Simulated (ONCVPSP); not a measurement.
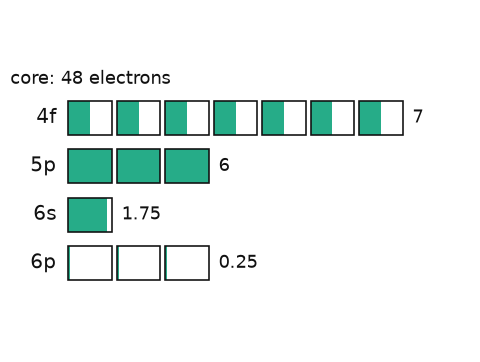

The valence shells of the reference configuration: a box for each of the 2l + 1 orbitals, shaded by the share of the shell that is filled, with the electron count at the right.

## Run report: Eu, pseudopotential generation

- system: europium (Eu, Z = 63), core [Kr] 4d10 5s2, reference valence 4f7 5p6 6s1.75 6p0.25, valence charge 15.
- method: ONCV potential, BLYP, fully relativistic, made with ONCVPSP 4.0.1

## What the run reported

| quantity | value |
| --- | --- |
| outcome | refused by the program |
| hardware | 1 CPU thread, shared host |

## Diagnosis

The generator stopped with the message “relatom: ldiracfb convergence ERROR n,l,kap,iter,ierr= 4 3 -4 4 60”.

## Input file
```
# ATOM AND REFERENCE CONFIGURATION
# atsym  z   nc   nv     iexc    psfile
  Eu 63.00   10    4  -106131      upf
#
#   n    l    f
    1    0    2.00
    2    0    2.00
    2    1    6.00
    3    0    2.00
    3    1    6.00
    3    2   10.00
    4    0    2.00
    4    1    6.00
    4    2   10.00
    5    0    2.00
    4    3    7.00
    5    1    6.00
    6    0    1.75
    6    1    0.25
#
# PSEUDOPOTENTIAL AND OPTIMIZATION
# lmax
    3
#
#   l,   rc,      ep,       ncon, nbas, qcut
    0    3.15    0.00    4    7    1.90
    1    2.55    0.00    4    9    6.70
    2    2.45    0.08    3    8    4.20
    3    1.35    0.00    4    9   12.10
#
# LOCAL POTENTIAL
# lloc, lpopt,  rc(5),   dvloc0
    3    5    1.35    0.00
#
# VANDERBILT-KLEINMAN-BYLANDER PROJECTORs
# l, nproj, debl
    0    2    1.50
    1    3    0.90
    2    2    1.60
    3    0    3.80
#
# MODEL CORE CHARGE
# icmod, fcfact, rcfact
    0    0.00    0.00
#
# LOG DERIVATIVE ANALYSIS
# epsh1, epsh2, depsh
   -2.00    5.00    0.02
#
# OUTPUT GRID
# rlmax, drl
    6.00    0.01
#
# TEST CONFIGURATIONS
# ncnf
    4
# nvcnf
#   n    l    f
    4
    4    3    7.00
    5    1    6.00
    6    0    2.00
    6    1    0.00
#
    4
    4    3    7.00
    5    1    6.00
    6    0    1.00
    6    1    0.00
#
    4
    4    3    7.00
    5    1    6.00
    6    0    0.00
    6    1    0.00
#
    5
    4    3    7.00
    5    1    6.00
    6    0    1.00
    6    1    0.00
    5    2    1.00
#
```

Command:
```bash
oncvpspr.x < Eu.dat > Eu.out
```

## The program's output (extracts)
```
ONCVPSP  (Optimized Norm-Conservinng Vanderbilt PSeudopotential)
relativistic version 4.0.1

ONCVPSP  (Optimized Norm-Conservinng Vanderbilt PSeudopotential)
relativistic version 4.0.1 03/01/2019

While it is not required under the terms of the GNU GPL, it is
suggested that you cite D. R. Hamann, Phys. Rev. B 88, 085117 (2013)
in any publication utilizing these pseudopotentials.

LXC   Exchange
LXC     Becke 88 (GGA)
LXC   Correlation
LXC     Lee, Yang & Parr (GGA)
LXC     [1] C. Lee, W. Yang, and R. G. Parr,  Phys. Rev. B 37, 785 (1988)

relatom: ldiracfb convergence ERROR n,l,kap,iter,ierr=   4   3  -4   4  60
```

The ONCVPSP run behind this lasted 0.07 s of wall time on one thread (processor not recorded).
